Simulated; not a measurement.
## Run report: HfN2H5Cl3, molecular dynamics (part 1 of 5)

System: HfN2H5Cl3.
Method: RKS PBE-D4/def2-SVP.

It belongs to a series of runs on one base structure; here: dynamics from the highest image of the converged band.

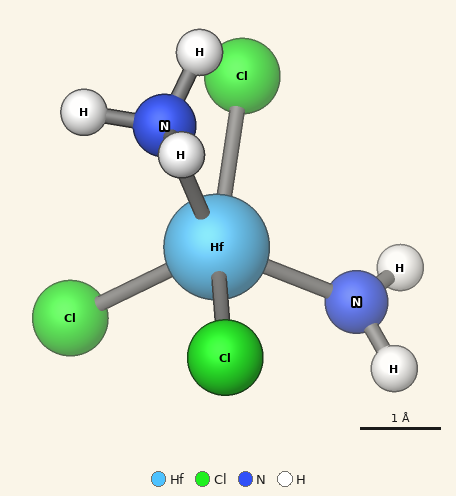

*The starting structure (ball-and-stick view, seen at a tilt). Sticks mark near contacts.*

Bond lengths as drawn: Cl–Hf 2.37 to 2.42 Å, Hf–N 2.02 to 2.42 Å and H–N 1.03 Å.

### Input
```yaml
crystal:
  periodic: [false, false, false]
  atoms:
    - { symbol: Hf, position_ang: [0.540805, -0.084903, -0.044969] }
    - { symbol: Cl, position_ang: [0.722348, -0.882564, 2.234562] }
    - { symbol: Cl, position_ang: [2.575524, -0.805895, -1.026786] }
    - { symbol: Cl, position_ang: [-0.264055, 1.575677, -1.615086] }
    - { symbol: "N", position_ang: [-0.99409, -1.331381, -0.449106] }
    - { symbol: H, position_ang: [-1.262806, -2.13929, 0.122896] }
    - { symbol: H, position_ang: [-1.619108, -1.254759, -1.258633] }
    - { symbol: "N", position_ang: [0.776103, 1.971052, 1.210065] }
    - { symbol: H, position_ang: [1.765414, 2.260301, 1.257799] }
    - { symbol: H, position_ang: [0.264185, 2.75116, 0.773328] }
    - { symbol: H, position_ang: [0.464281, 1.866903, 2.186331] }
basis:
  gaussian: { orbitals: def2-SVP }
hamiltonian:
  xc: pbe
  dispersion: d4
md:
  timestep: 0.5
  n_steps: 200
  ensemble: nve
  temperature: 100.0
  initial_velocities: maxwell_boltzmann
  seed: 3577
```

Command:
```bash
dft run input.yaml --threads 4 --pin off --max-ram 5120MiB --backend cpu --events-out ev --progress --plain --runs-dir out
```

### What the program printed
```
Engine: dft, aarch64-unknown-linux-gnu
Functional definition: PBE
  parameter kappa = 0.804
  parameter beta = 0.06672455060314922
  exchange = pbe_x(kappa = kappa, mu = beta*pi^2/3)
  correlation = pbe_c(beta = beta)
1533 factors; their error is unknown
mean field evaluation 1: about -41897.7957 eV, gradient 8.4e1 eV
mean field evaluation 2: about -41801.9082 eV, gradient 1.8e2 eV
mean field evaluation 4: about -41911.4030 eV, gradient 2.0e1 eV
mean field evaluation 8: about -41912.3583 eV, gradient 1.5e-1 eV
mean field evaluation 16: about -41912.2444 eV, gradient 1.9e-3 eV
mean field -41912.24439131 eV, -1540.2465722410 hartree, gradient 3.3e-5 eV, S^2 0.000000; 0 other end points of the search recorded, 0 dependent functions left out
the calculation of the forces begins
reference -41912.24447579 eV, -1540.2465753456 hartree; 41, 41 occupied and 98, 98 virtual orbitals, 1533 factors
md step     0: t =     0.00 fs  T =   100.0 K  F+E_penalty+E_count = -41912.57009498 eV  E_kin = 0.116334 eV  conserved = -41912.45376098 eV  (30 SCF iters)
these checks for a lower state are left out or cut short: starts, cluster_reference, orbital_swaps, neighbouring_geometries, increment
1533 factors; their error is unknown
mean field -41912.24343876 eV, -1540.2465372357 hartree, gradient 1.6e-5 eV, S^2 0.000000; 0 other end points of the search recorded, 0 dependent functions left out
the calculation of the forces begins
reference -41912.24352324 eV, -1540.2465403402 hartree; 41, 41 occupied and 98, 98 virtual orbitals, 1533 factors
md step     1: t =     0.50 fs  T =    99.3 K  F+E_penalty+E_count = -41912.56927980 eV  E_kin = 0.115535 eV  conserved = -41912.45374516 eV  (32 SCF iters)
[... from here on the SCF iterations and repeated set-up lines of each step are left out, up to the last step ...]
md step     2: t =     1.00 fs  T =    97.4 K  F+E_penalty+E_count = -41912.56705560 eV  E_kin = 0.113355 eV  conserved = -41912.45370082 eV  (32 SCF iters)
md step     3: t =     1.50 fs  T =    95.0 K  F+E_penalty+E_count = -41912.56411934 eV  E_kin = 0.110473 eV  conserved = -41912.45364634 eV  (32 SCF iters)
md step     4: t =     2.00 fs  T =    92.6 K  F+E_penalty+E_count = -41912.56132654 eV  E_kin = 0.107723 eV  conserved = -41912.45360392 eV  (32 SCF iters)
md step     5: t =     2.50 fs  T =    90.9 K  F+E_penalty+E_count = -41912.55934127 eV  E_kin = 0.105750 eV  conserved = -41912.45359091 eV  (32 SCF iters)
md step     6: t =     3.00 fs  T =    90.1 K  F+E_penalty+E_count = -41912.55837042 eV  E_kin = 0.104759 eV  conserved = -41912.45361104 eV  (31 SCF iters)
md step     7: t =     3.50 fs  T =    89.8 K  F+E_penalty+E_count = -41912.55810417 eV  E_kin = 0.104451 eV  conserved = -41912.45365355 eV  (31 SCF iters)
md step     8: t =     4.00 fs  T =    89.6 K  F+E_penalty+E_count = -41912.55788230 eV  E_kin = 0.104184 eV  conserved = -41912.45369843 eV  (32 SCF iters)
md step     9: t =     4.50 fs  T =    88.8 K  F+E_penalty+E_count = -41912.55700495 eV  E_kin = 0.103279 eV  conserved = -41912.45372553 eV  (31 SCF iters)
md step    10: t =     5.00 fs  T =    87.1 K  F+E_penalty+E_count = -41912.55504704 eV  E_kin = 0.101324 eV  conserved = -41912.45372290 eV  (32 SCF iters)
md step    11: t =     5.50 fs  T =    84.5 K  F+E_penalty+E_count = -41912.55204595 eV  E_kin = 0.098355 eV  conserved = -41912.45369114 eV  (32 SCF iters)
md step    12: t =     6.00 fs  T =    81.5 K  F+E_penalty+E_count = -41912.54849311 eV  E_kin = 0.094850 eV  conserved = -41912.45364293 eV  (32 SCF iters)
md step    13: t =     6.50 fs  T =    78.7 K  F+E_penalty+E_count = -41912.54513772 eV  E_kin = 0.091540 eV  conserved = -41912.45359768 eV  (32 SCF iters)
md step    14: t =     7.00 fs  T =    76.6 K  F+E_penalty+E_count = -41912.54268262 eV  E_kin = 0.089108 eV  conserved = -41912.45357449 eV  (31 SCF iters)
md step    15: t =     7.50 fs  T =    75.6 K  F+E_penalty+E_count = -41912.54148973 eV  E_kin = 0.087906 eV  conserved = -41912.45358335 eV  (32 SCF iters)
md step    16: t =     8.00 fs  T =    75.5 K  F+E_penalty+E_count = -41912.54141914 eV  E_kin = 0.087797 eV  conserved = -41912.45362192 eV  (32 SCF iters)
md step    17: t =     8.50 fs  T =    75.8 K  F+E_penalty+E_count = -41912.54186928 eV  E_kin = 0.088194 eV  conserved = -41912.45367504 eV  (32 SCF iters)
md step    18: t =     9.00 fs  T =    75.9 K  F+E_penalty+E_count = -41912.54201183 eV  E_kin = 0.088290 eV  conserved = -41912.45372152 eV  (51 SCF iters)
md step    19: t =     9.50 fs  T =    75.1 K  F+E_penalty+E_count = -41912.54112434 eV  E_kin = 0.087382 eV  conserved = -41912.45374238 eV  (32 SCF iters)
md step    20: t =    10.00 fs  T =    73.2 K  F+E_penalty+E_count = -41912.53888340 eV  E_kin = 0.085154 eV  conserved = -41912.45372975 eV  (32 SCF iters)
md step    21: t =    10.50 fs  T =    70.3 K  F+E_penalty+E_count = -41912.53548878 eV  E_kin = 0.081799 eV  conserved = -41912.45368947 eV  (32 SCF iters)
md step    22: t =    11.00 fs  T =    67.0 K  F+E_penalty+E_count = -41912.53156618 eV  E_kin = 0.077926 eV  conserved = -41912.45363990 eV  (32 SCF iters)
md step    23: t =    11.50 fs  T =    63.9 K  F+E_penalty+E_count = -41912.52788550 eV  E_kin = 0.074283 eV  conserved = -41912.45360280 eV  (31 SCF iters)
md step    24: t =    12.00 fs  T =    61.4 K  F+E_penalty+E_count = -41912.52502411 eV  E_kin = 0.071431 eV  conserved = -41912.45359360 eV  (32 SCF iters)
md step    25: t =    12.50 fs  T =    59.8 K  F+E_penalty+E_count = -41912.52312737 eV  E_kin = 0.069513 eV  conserved = -41912.45361447 eV  (32 SCF iters)
md step    26: t =    13.00 fs  T =    58.6 K  F+E_penalty+E_count = -41912.52187239 eV  E_kin = 0.068218 eV  conserved = -41912.45365436 eV  (31 SCF iters)
md step    27: t =    13.50 fs  T =    57.5 K  F+E_penalty+E_count = -41912.52063965 eV  E_kin = 0.066945 eV  conserved = -41912.45369443 eV  (31 SCF iters)
md step    28: t =    14.00 fs  T =    55.9 K  F+E_penalty+E_count = -41912.51880478 eV  E_kin = 0.065088 eV  conserved = -41912.45371676 eV  (32 SCF iters)
md step    29: t =    14.50 fs  T =    53.6 K  F+E_penalty+E_count = -41912.51601813 eV  E_kin = 0.062307 eV  conserved = -41912.45371132 eV  (32 SCF iters)
md step    30: t =    15.00 fs  T =    50.4 K  F+E_penalty+E_count = -41912.51236215 eV  E_kin = 0.058682 eV  conserved = -41912.45367982 eV  (32 SCF iters)
md step    31: t =    15.50 fs  T =    47.0 K  F+E_penalty+E_count = -41912.50833159 eV  E_kin = 0.054698 eV  conserved = -41912.45363320 eV  (31 SCF iters)
md step    32: t =    16.00 fs  T =    43.9 K  F+E_penalty+E_count = -41912.50465540 eV  E_kin = 0.051066 eV  conserved = -41912.45358910 eV  (31 SCF iters)
md step    33: t =    16.50 fs  T =    41.7 K  F+E_penalty+E_count = -41912.50202227 eV  E_kin = 0.048458 eV  conserved = -41912.45356455 eV  (32 SCF iters)
md step    34: t =    17.00 fs  T =    40.6 K  F+E_penalty+E_count = -41912.50081444 eV  E_kin = 0.047245 eV  conserved = -41912.45356956 eV  (31 SCF iters)
md step    35: t =    17.50 fs  T =    40.7 K  F+E_penalty+E_count = -41912.50095281 eV  E_kin = 0.047350 eV  conserved = -41912.45360258 eV  (32 SCF iters)
md step    36: t =    18.00 fs  T =    41.5 K  F+E_penalty+E_count = -41912.50192280 eV  E_kin = 0.048272 eV  conserved = -41912.45365050 eV  (31 SCF iters)
md step    37: t =    18.50 fs  T =    42.4 K  F+E_penalty+E_count = -41912.50297948 eV  E_kin = 0.049286 eV  conserved = -41912.45369363 eV  (32 SCF iters)
md step    38: t =    19.00 fs  T =    42.8 K  F+E_penalty+E_count = -41912.50345299 eV  E_kin = 0.049739 eV  conserved = -41912.45371432 eV  (31 SCF iters)
md step    39: t =    19.50 fs  T =    42.4 K  F+E_penalty+E_count = -41912.50302320 eV  E_kin = 0.049319 eV  conserved = -41912.45370459 eV  (32 SCF iters)
md step    40: t =    20.00 fs  T =    41.4 K  F+E_penalty+E_count = -41912.50184180 eV  E_kin = 0.048171 eV  conserved = -41912.45367030 eV  (31 SCF iters)
md step    41: t =    20.50 fs  T =    40.2 K  F+E_penalty+E_count = -41912.50044209 eV  E_kin = 0.046814 eV  conserved = -41912.45362814 eV  (31 SCF iters)
md step    42: t =    21.00 fs  T =    39.4 K  F+E_penalty+E_count = -41912.49947779 eV  E_kin = 0.045879 eV  conserved = -41912.45359841 eV  (32 SCF iters)
md step    43: t =    21.50 fs  T =    39.4 K  F+E_penalty+E_count = -41912.49941104 eV  E_kin = 0.045816 eV  conserved = -41912.45359491 eV  (32 SCF iters)
md step    44: t =    22.00 fs  T =    40.1 K  F+E_penalty+E_count = -41912.50029829 eV  E_kin = 0.046679 eV  conserved = -41912.45361890 eV  (31 SCF iters)
md step    45: t =    22.50 fs  T =    41.4 K  F+E_penalty+E_count = -41912.50176923 eV  E_kin = 0.048110 eV  conserved = -41912.45365931 eV  (32 SCF iters)
md step    46: t =    23.00 fs  T =    42.5 K  F+E_penalty+E_count = -41912.50319676 eV  E_kin = 0.049498 eV  conserved = -41912.45369854 eV  (32 SCF iters)
md step    47: t =    23.50 fs  T =    43.2 K  F+E_penalty+E_count = -41912.50396918 eV  E_kin = 0.050249 eV  conserved = -41912.45372062 eV  (31 SCF iters)
md step    48: t =    24.00 fs  T =    43.0 K  F+E_penalty+E_count = -41912.50374129 eV  E_kin = 0.050024 eV  conserved = -41912.45371698 eV  (31 SCF iters)
md step    49: t =    24.50 fs  T =    42.0 K  F+E_penalty+E_count = -41912.50256890 eV  E_kin = 0.048880 eV  conserved = -41912.45368921 eV  (32 SCF iters)
md step    50: t =    25.00 fs  T =    40.6 K  F+E_penalty+E_count = -41912.50088585 eV  E_kin = 0.047238 eV  conserved = -41912.45364767 eV  (32 SCF iters)
md step    51: t =    25.50 fs  T =    39.3 K  F+E_penalty+E_count = -41912.49934133 eV  E_kin = 0.045734 eV  conserved = -41912.45360778 eV  (51 SCF iters)
md step    52: t =    26.00 fs  T =    38.7 K  F+E_penalty+E_count = -41912.49855761 eV  E_kin = 0.044973 eV  conserved = -41912.45358459 eV  (32 SCF iters)
md step    53: t =    26.50 fs  T =    38.9 K  F+E_penalty+E_count = -41912.49889425 eV  E_kin = 0.045307 eV  conserved = -41912.45358718 eV  (32 SCF iters)
md step    54: t =    27.00 fs  T =    40.1 K  F+E_penalty+E_count = -41912.50030821 eV  E_kin = 0.046694 eV  conserved = -41912.45361449 eV  (32 SCF iters)
md step    55: t =    27.50 fs  T =    41.9 K  F+E_penalty+E_count = -41912.50237269 eV  E_kin = 0.048718 eV  conserved = -41912.45365501 eV  (32 SCF iters)
md step    56: t =    28.00 fs  T =    43.6 K  F+E_penalty+E_count = -41912.50445734 eV  E_kin = 0.050766 eV  conserved = -41912.45369128 eV  (32 SCF iters)
md step    57: t =    28.50 fs  T =    45.0 K  F+E_penalty+E_count = -41912.50600035 eV  E_kin = 0.052293 eV  conserved = -41912.45370725 eV  (32 SCF iters)
md step    58: t =    29.00 fs  T =    45.6 K  F+E_penalty+E_count = -41912.50675441 eV  E_kin = 0.053058 eV  conserved = -41912.45369623 eV  (32 SCF iters)
md step    59: t =    29.50 fs  T =    45.8 K  F+E_penalty+E_count = -41912.50688938 eV  E_kin = 0.053225 eV  conserved = -41912.45366414 eV  (32 SCF iters)
md step    60: t =    30.00 fs  T =    45.8 K  F+E_penalty+E_count = -41912.50689982 eV  E_kin = 0.053273 eV  conserved = -41912.45362712 eV  (32 SCF iters)
md step    61: t =    30.50 fs  T =    46.2 K  F+E_penalty+E_count = -41912.50735776 eV  E_kin = 0.053755 eV  conserved = -41912.45360320 eV  (31 SCF iters)
md step    62: t =    31.00 fs  T =    47.3 K  F+E_penalty+E_count = -41912.50863306 eV  E_kin = 0.055029 eV  conserved = -41912.45360392 eV  (32 SCF iters)
md step    63: t =    31.50 fs  T =    49.1 K  F+E_penalty+E_count = -41912.51071610 eV  E_kin = 0.057087 eV  conserved = -41912.45362871 eV  (31 SCF iters)
md step    64: t =    32.00 fs  T =    51.2 K  F+E_penalty+E_count = -41912.51322346 eV  E_kin = 0.059557 eV  conserved = -41912.45366637 eV  (32 SCF iters)
md step    65: t =    32.50 fs  T =    53.2 K  F+E_penalty+E_count = -41912.51556873 eV  E_kin = 0.061868 eV  conserved = -41912.45370117 eV  (31 SCF iters)
md step    66: t =    33.00 fs  T =    54.6 K  F+E_penalty+E_count = -41912.51720613 eV  E_kin = 0.063486 eV  conserved = -41912.45372000 eV  (32 SCF iters)
md step    67: t =    33.50 fs  T =    55.1 K  F+E_penalty+E_count = -41912.51783688 eV  E_kin = 0.064120 eV  conserved = -41912.45371700 eV  (31 SCF iters)
md step    68: t =    34.00 fs  T =    54.8 K  F+E_penalty+E_count = -41912.51750375 eV  E_kin = 0.063809 eV  conserved = -41912.45369456 eV  (31 SCF iters)
md step    69: t =    34.50 fs  T =    54.1 K  F+E_penalty+E_count = -41912.51655518 eV  E_kin = 0.062894 eV  conserved = -41912.45366161 eV  (32 SCF iters)
md step    70: t =    35.00 fs  T =    53.2 K  F+E_penalty+E_count = -41912.51550464 eV  E_kin = 0.061874 eV  conserved = -41912.45363040 eV  (31 SCF iters)
md step    71: t =    35.50 fs  T =    52.6 K  F+E_penalty+E_count = -41912.51483768 eV  E_kin = 0.061225 eV  conserved = -41912.45361257 eV  (31 SCF iters)
md step    72: t =    36.00 fs  T =    52.6 K  F+E_penalty+E_count = -41912.51483059 eV  E_kin = 0.061216 eV  conserved = -41912.45361485 eV  (31 SCF iters)
md step    73: t =    36.50 fs  T =    53.1 K  F+E_penalty+E_count = -41912.51544615 eV  E_kin = 0.061810 eV  conserved = -41912.45363621 eV  (31 SCF iters)
md step    74: t =    37.00 fs  T =    53.9 K  F+E_penalty+E_count = -41912.51635178 eV  E_kin = 0.062684 eV  conserved = -41912.45366733 eV  (32 SCF iters)
md step    75: t =    37.50 fs  T =    54.5 K  F+E_penalty+E_count = -41912.51706467 eV  E_kin = 0.063370 eV  conserved = -41912.45369418 eV  (31 SCF iters)
md step    76: t =    38.00 fs  T =    54.6 K  F+E_penalty+E_count = -41912.51717090 eV  E_kin = 0.063467 eV  conserved = -41912.45370384 eV  (32 SCF iters)
md step    77: t =    38.50 fs  T =    54.0 K  F+E_penalty+E_count = -41912.51652399 eV  E_kin = 0.062833 eV  conserved = -41912.45369098 eV  (32 SCF iters)
md step    78: t =    39.00 fs  T =    53.0 K  F+E_penalty+E_count = -41912.51532591 eV  E_kin = 0.061665 eV  conserved = -41912.45366095 eV  (32 SCF iters)
md step    79: t =    39.50 fs  T =    51.9 K  F+E_penalty+E_count = -41912.51404346 eV  E_kin = 0.060416 eV  conserved = -41912.45362717 eV  (31 SCF iters)
md step    80: t =    40.00 fs  T =    51.2 K  F+E_penalty+E_count = -41912.51319747 eV  E_kin = 0.059592 eV  conserved = -41912.45360559 eV  (31 SCF iters)
md step    81: t =    40.50 fs  T =    51.2 K  F+E_penalty+E_count = -41912.51312366 eV  E_kin = 0.059518 eV  conserved = -41912.45360542 eV  (32 SCF iters)
md step    82: t =    41.00 fs  T =    51.7 K  F+E_penalty+E_count = -41912.51382748 eV  E_kin = 0.060202 eV  conserved = -41912.45362583 eV  (31 SCF iters)
md step    83: t =    41.50 fs  T =    52.7 K  F+E_penalty+E_count = -41912.51499427 eV  E_kin = 0.061337 eV  conserved = -41912.45365726 eV  (30 SCF iters)
md step    84: t =    42.00 fs  T =    53.7 K  F+E_penalty+E_count = -41912.51613679 eV  E_kin = 0.062451 eV  conserved = -41912.45368604 eV  (50 SCF iters)
md step    85: t =    42.50 fs  T =    54.2 K  F+E_penalty+E_count = -41912.51680111 eV  E_kin = 0.063099 eV  conserved = -41912.45370203 eV  (32 SCF iters)
md step    86: t =    43.00 fs  T =    54.2 K  F+E_penalty+E_count = -41912.51673290 eV  E_kin = 0.063032 eV  conserved = -41912.45370055 eV  (32 SCF iters)
md step    87: t =    43.50 fs  T =    53.5 K  F+E_penalty+E_count = -41912.51595176 eV  E_kin = 0.062268 eV  conserved = -41912.45368371 eV  (31 SCF iters)
md step    88: t =    44.00 fs  T =    52.5 K  F+E_penalty+E_count = -41912.51471993 eV  E_kin = 0.061061 eV  conserved = -41912.45365859 eV  (32 SCF iters)
md step    89: t =    44.50 fs  T =    51.4 K  F+E_penalty+E_count = -41912.51343130 eV  E_kin = 0.059797 eV  conserved = -41912.45363463 eV  (31 SCF iters)
md step    90: t =    45.00 fs  T =    50.6 K  F+E_penalty+E_count = -41912.51246150 eV  E_kin = 0.058841 eV  conserved = -41912.45362081 eV  (31 SCF iters)
md step    91: t =    45.50 fs  T =    50.2 K  F+E_penalty+E_count = -41912.51202607 eV  E_kin = 0.058403 eV  conserved = -41912.45362280 eV  (31 SCF iters)
md step    92: t =    46.00 fs  T =    50.2 K  F+E_penalty+E_count = -41912.51209383 eV  E_kin = 0.058454 eV  conserved = -41912.45364007 eV  (32 SCF iters)
md step    93: t =    46.50 fs  T =    50.5 K  F+E_penalty+E_count = -41912.51239545 eV  E_kin = 0.058730 eV  conserved = -41912.45366562 eV  (32 SCF iters)
md step    94: t =    47.00 fs  T =    50.6 K  F+E_penalty+E_count = -41912.51253507 eV  E_kin = 0.058847 eV  conserved = -41912.45368767 eV  (32 SCF iters)
md step    95: t =    47.50 fs  T =    50.3 K  F+E_penalty+E_count = -41912.51217132 eV  E_kin = 0.058476 eV  conserved = -41912.45369545 eV  (32 SCF iters)
md step    96: t =    48.00 fs  T =    49.4 K  F+E_penalty+E_count = -41912.51118666 eV  E_kin = 0.057503 eV  conserved = -41912.45368387 eV  (31 SCF iters)
md step    97: t =    48.50 fs  T =    48.2 K  F+E_penalty+E_count = -41912.50976204 eV  E_kin = 0.056105 eV  conserved = -41912.45365734 eV  (32 SCF iters)
md step    98: t =    49.00 fs  T =    47.0 K  F+E_penalty+E_count = -41912.50830723 eV  E_kin = 0.054679 eV  conserved = -41912.45362796 eV  (31 SCF iters)
md step    99: t =    49.50 fs  T =    46.1 K  F+E_penalty+E_count = -41912.50727509 eV  E_kin = 0.053666 eV  conserved = -41912.45360937 eV  (32 SCF iters)
md step   100: t =    50.00 fs  T =    45.9 K  F+E_penalty+E_count = -41912.50695270 eV  E_kin = 0.053343 eV  conserved = -41912.45360966 eV  (32 SCF iters)
md step   101: t =    50.50 fs  T =    46.2 K  F+E_penalty+E_count = -41912.50733665 eV  E_kin = 0.053709 eV  conserved = -41912.45362754 eV  (31 SCF iters)
md step   102: t =    51.00 fs  T =    46.8 K  F+E_penalty+E_count = -41912.50815123 eV  E_kin = 0.054497 eV  conserved = -41912.45365385 eV  (30 SCF iters)
md step   103: t =    51.50 fs  T =    47.5 K  F+E_penalty+E_count = -41912.50898782 eV  E_kin = 0.055311 eV  conserved = -41912.45367691 eV  (32 SCF iters)
md step   104: t =    52.00 fs  T =    48.0 K  F+E_penalty+E_count = -41912.50948519 eV  E_kin = 0.055797 eV  conserved = -41912.45368811 eV  (32 SCF iters)
md step   105: t =    52.50 fs  T =    47.9 K  F+E_penalty+E_count = -41912.50946497 eV  E_kin = 0.055780 eV  conserved = -41912.45368453 eV  (31 SCF iters)
md step   106: t =    53.00 fs  T =    47.5 K  F+E_penalty+E_count = -41912.50897755 eV  E_kin = 0.055308 eV  conserved = -41912.45366974 eV  (32 SCF iters)
md step   107: t =    53.50 fs  T =    46.9 K  F+E_penalty+E_count = -41912.50825568 eV  E_kin = 0.054606 eV  conserved = -41912.45364976 eV  (32 SCF iters)
md step   108: t =    54.00 fs  T =    46.4 K  F+E_penalty+E_count = -41912.50761402 eV  E_kin = 0.053982 eV  conserved = -41912.45363227 eV  (31 SCF iters)
md step   109: t =    54.50 fs  T =    46.2 K  F+E_penalty+E_count = -41912.50732752 eV  E_kin = 0.053704 eV  conserved = -41912.45362402 eV  (32 SCF iters)
md step   110: t =    55.00 fs  T =    46.3 K  F+E_penalty+E_count = -41912.50752590 eV  E_kin = 0.053897 eV  conserved = -41912.45362842 eV  (31 SCF iters)
md step   111: t =    55.50 fs  T =    46.8 K  F+E_penalty+E_count = -41912.50813720 eV  E_kin = 0.054492 eV  conserved = -41912.45364475 eV  (31 SCF iters)
md step   112: t =    56.00 fs  T =    47.5 K  F+E_penalty+E_count = -41912.50890289 eV  E_kin = 0.055236 eV  conserved = -41912.45366706 eV  (31 SCF iters)
md step   113: t =    56.50 fs  T =    48.0 K  F+E_penalty+E_count = -41912.50947288 eV  E_kin = 0.055787 eV  conserved = -41912.45368595 eV  (31 SCF iters)
```

Run time: the PBE-D4/def2-SVP dynamics run behind this (11 atoms in its input) took 7 min of wall time on 4 threads of Arm Neoverse V2, with a peak memory of 0.22 GiB. The host was shared, so the time is rough. The program was a development build.
